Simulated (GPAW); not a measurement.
C vacancy in C (monolayer), C K edge of atom 17, with 2 C at 1.39 Å (bent, 125°). Method: GPAW, PBE, excited-electron core hole (neutral cell), 17-atom cell with 7.4 Å between holes, 5×5×1 k points, dipole transitions, Gaussian full width 0.9 eV up to 4 eV, rising linearly to 3.5 eV at 25 eV.

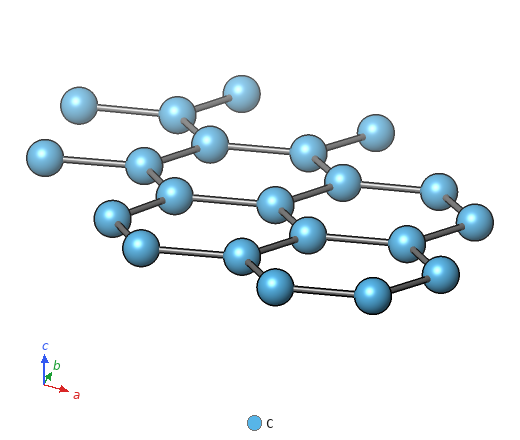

The structure (carbon blue). Some periodic images of atoms are drawn too.

```xyz
17
Lattice="7.3800 0.0000 0.0000 -3.6900 6.3913 0.0000 0.0000 0.0000 10.4000" Properties=species:S:1:pos:R:3
C    -1.2159    2.1237    5.1960
C    -1.2562    6.3811    5.1887
C    -2.4610    4.2834    5.1983
C     1.2039    2.1197    5.1985
C     1.2443    6.3834    5.1961
C    -0.0011    4.2638    5.2034
C     3.6840    2.1316    5.1964
C     2.4580    4.2846    5.2086
C     1.2563    0.7298    5.1835
C    -0.0043    2.8545    5.1984
C     3.6831    0.7164    5.1945
C    -1.2223    4.9671    5.1973
C     2.4583    2.8386    5.2004
C     6.1075    0.7368    5.1773
C     1.2196    4.9684    5.2042
C     4.9103    2.8395    5.1973
C     3.6899    4.9288    5.2208
```

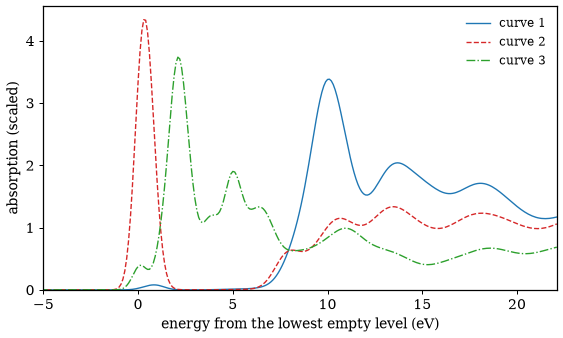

Energy from the lowest empty level; a common scale on which the isotropic spectrum has a mean of 1 over the first 20 eV.

The curves are for the electric vector along different Cartesian axes of the cell as given, for this one atom. Which is which?

Curve 1: along x, main maxima 10.1 eV (3.38), 13.7 eV (2.04) and 18.1 eV (1.71). Curve 2: along y, main maxima 0.3 eV (4.34), 13.5 eV (1.34) and 18.1 eV (1.23). Curve 3: along z, main maxima 2.1 eV (3.74), 5.0 eV (1.90) and 10.9 eV (0.99). A K edge sees empty p states on the absorber. Each direction probes the empty orbitals that point along it. The hole lies in one spin channel, while the script sums the empty states of both and takes the lower zero; where the two channels are split, this blurs and shifts the curve. The cell shows no gap over 0.35 eV; the host's own band filling, the defect's levels or the functional may be the cause.

What the underlying runs cost (GPAW, PBE, spin-polarised, C, 17 atoms, k-mesh 4×4×1, cutoff 400 eV), all on 4 MPI ranks of Arm Neoverse V2, shared host:

| run | spectrum's k-mesh | empty bands | core hole | wall time |
| --- | --- | --- | --- | --- |
| SCF | – | – | – | 73 s |
| core-level spectrum | 5×5×1 | 139 | XCH | 6.5 min |

[Banner, clock and machine lines of the logs are left out without a mark of their own.]

[Logs are printed without paths, hosts, clocks, repeated set-up lines and the standing remarks that a program may print on its own settings, such as how far it seeks lower states.]

[Hosts, paths, dates, database ids (printed as entryN), source tags and the programs' standing remarks are cut or masked in the printed files.]

[Lists of maxima count a maximum above −3 eV only where it reaches 4 % of the highest in the window and stands out from its surroundings by 2 % of it (1.5 % where it reaches 55 %); shoulders and weaker maxima are passed over, and of the rest the first, up to two pre-edge ones and the few strongest are named.]
